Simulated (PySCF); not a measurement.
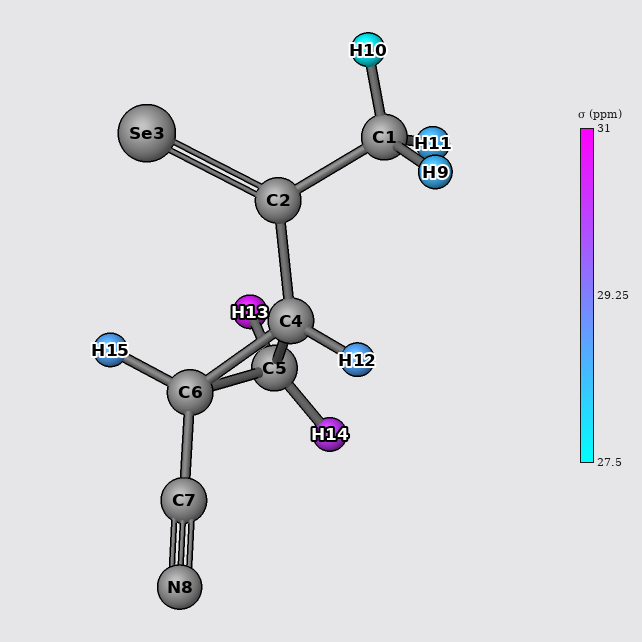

Atoms are coloured by their isotropic NMR shieldings (H only, the others grey). Geometry: an image of a reaction path computed with GFN2-xTB, not a minimum. Properties computed with GIAO PBE0/pcSseg-1 NMR shielding, non-relativistic, gas phase (PySCF 2.14.0).

Give the isotropic NMR shieldings of the H atoms atom by atom.

```tsv
atom	σ (ppm)
H9	28.42
H10	27.67
H11	28.49
H12	28.67
H13	30.58
H14	30.24
H15	28.68
```

Cost: the PBE0/pcSseg-1 NMR shielding run behind this (15 atoms in its input) took 75 s of wall time on one thread (processor not recorded).
